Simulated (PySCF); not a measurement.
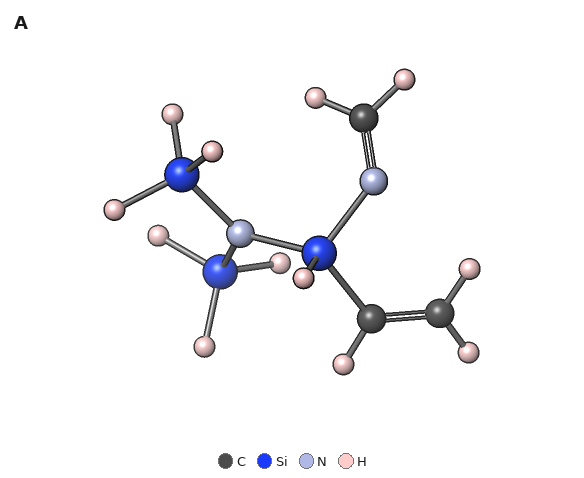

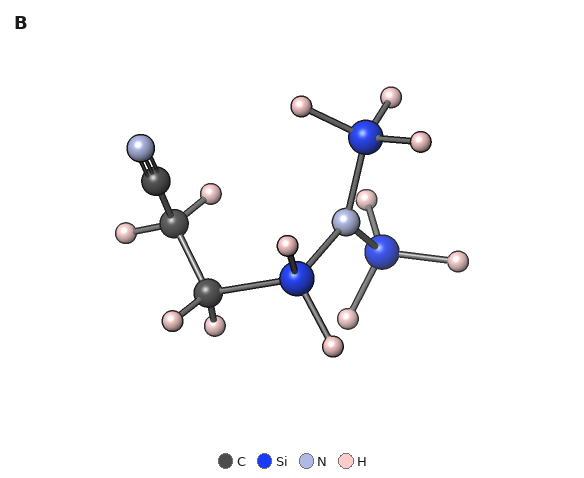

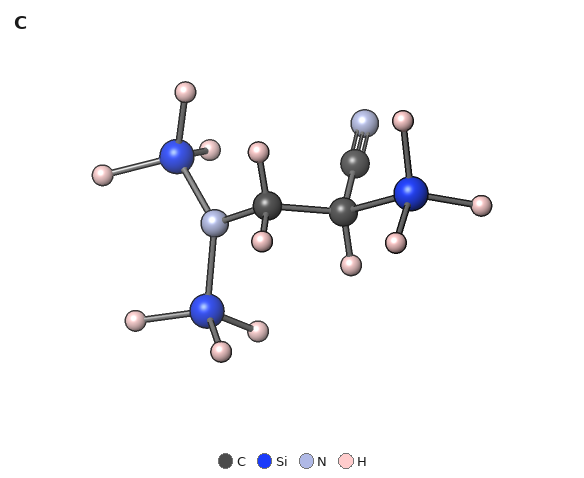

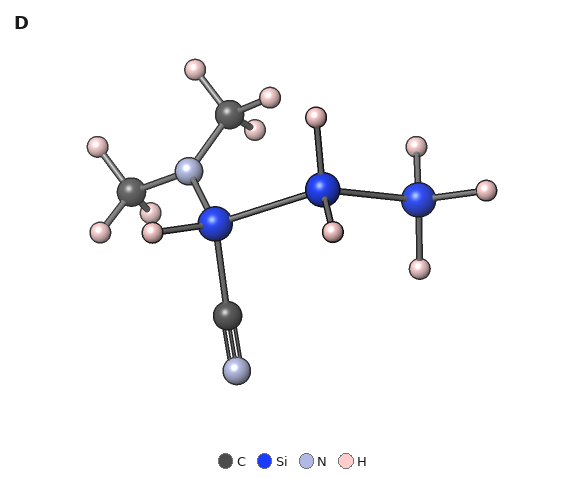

4 stationary structures of one formula. Geometries: GFN2-xTB. Electronic energies: PBE0/pcSseg-1 (PySCF 2.14.0), without zero-point energy. No frequency run is at hand to confirm each as a minimum. Each is one conformer, not always the lowest.

Are they conformers, stereoisomers or constitutional isomers?

Answer. They are constitutional isomers of C3H12N2Si3: A `C=C[Si@@H](N=C)N([SiH3])[SiH3]`, B `N#CCC[SiH2]N([SiH3])[SiH3]`, C `N#C[C@@H]([SiH3])CN([SiH3])[SiH3]`, D `CN(C)[Si@@H](C#N)[SiH2][SiH3]`.

Rank them by energy, lowest first.

Answer. B is lowest; A lies 0.383 eV above it, D lies 1.117 eV above it, C lies 1.290 eV above it.

The geometry is semi-empirical. Around Si such bond lengths and angles can be off by a tenth of an ångström or more and by several degrees, and values that hang on the shape move with them.

Time and hardware: 4 timed runs behind this (PBE0/pcSseg-1 NMR shielding; inputs of 20 atoms) took 44 to 53 s of wall time each, on one thread of Intel Xeon Platinum 8488C. The hosts were shared with other jobs.
